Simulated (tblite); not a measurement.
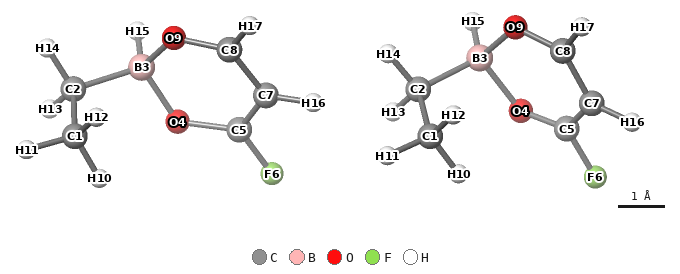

Two geometries of C5H8BFO2, drawn at one scale. One is the start of a relaxation, the other its converged end. The picture is a ball-and-stick view, seen from a free direction.

Method: tblite 0.8.0, GFN2-xTB geometry optimisation, gas phase. 

Which of the two is the end point?

Answer. The right one is the relaxed one. The atom that moves furthest after the best rigid fit is H16 (0.77 Å). By element the largest moves are H 0.77 Å, C 0.42 Å, F 0.39 Å, O 0.38 Å, B 0.28 Å. Some distances before and after: O4–C5 1.390 → 1.242 Å, B3–O4 1.507 → 1.584 Å, C7–C8 1.465 → 1.390 Å, C5–C7 1.342 → 1.389 Å. Bond angles that change, for instance: C2–B3–H15 109.1° → 116.6°, O4–C5–C7 120.3° → 127.7°, O4–C5–F6 120.0° → 114.7°. After 79 geometry steps the energy has fallen by 0.826 eV.

The GFN2-xTB geometry optimisation behind this (17 atoms in its input) needed 0.39 s of wall time on one thread of Arm Neoverse V2, with a peak memory of 0.17 GiB. The host was shared with other jobs.
